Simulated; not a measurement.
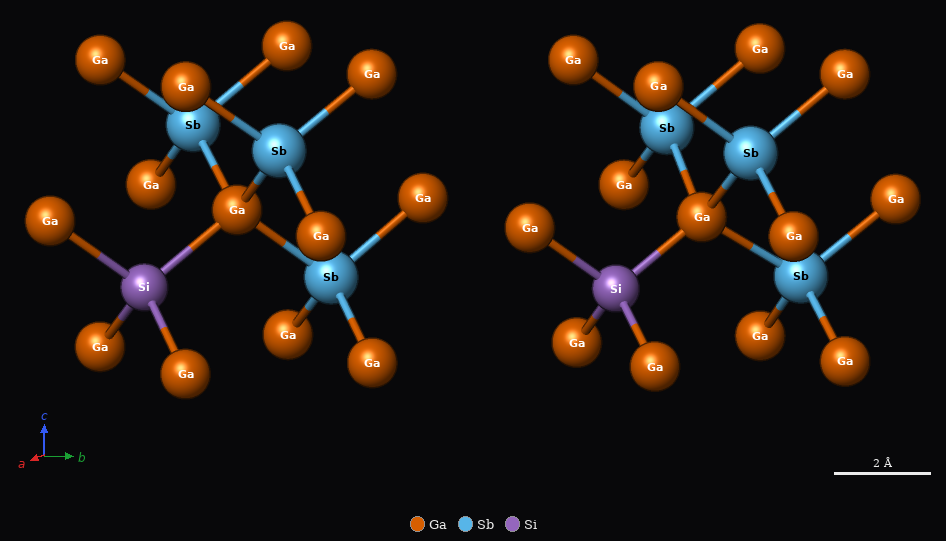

Two geometries of a defect cell of composition Ga₃₂Sb₃₁Si (cell charge +1), drawn at one scale. One is the start of a relaxation, the other its converged end. Style: ball-and-stick. Shown: the atoms within 5.0 Å of the atom that moves most (axes of the cell of the calculation (origin shifted)), slightly off an axis.

All numbers below come from DFT, PBEsol, PAW, plane waves. Set-up: plane-wave cutoff 420 eV; k-point mesh 1 × 1 × 1; mesh shifted by (0.25, 0.25, 0.25); collinear spin; atoms relaxed in a fixed cell; force threshold 0.03 eV/Å; at most 80 steps.

> Which of the two is the end point?

The right one is the relaxed one. After 3 geometry steps the energy has fallen by 0.934 eV per cell of the calculation. The largest force component goes from 1.1 to 0.013 eV/Å. The largest move is that of a Ga atom, 0.25 Å along [1 −1 −1]. Largest moves by element: Ga 0.25 Å, Sb 0.09 Å, Si 0.04 Å. The lattice vectors keep their values. Some distances before and after: Ga–Si 2.673 → 2.418 Å, Ga–Si 2.654 → 2.431 Å, Ga–Sb 2.608 → 2.657 Å, Ga–Sb 2.638 → 2.678 Å. Bond angles that change, for instance: Sb–Ga–Sb 111.9° → 105.2°, Ga–Sb–Ga 108.1° → 114.2°, Ga–Sb–Ga 109.5° → 115.0°. Cost: 7.3 s on 1 × NVIDIA GB200 with 8 threads of Arm Neoverse-V2, peak memory 2.4 GiB.

Limits of the set-up: the cell is charged, on a uniform background, and energies carry no finite-size correction.
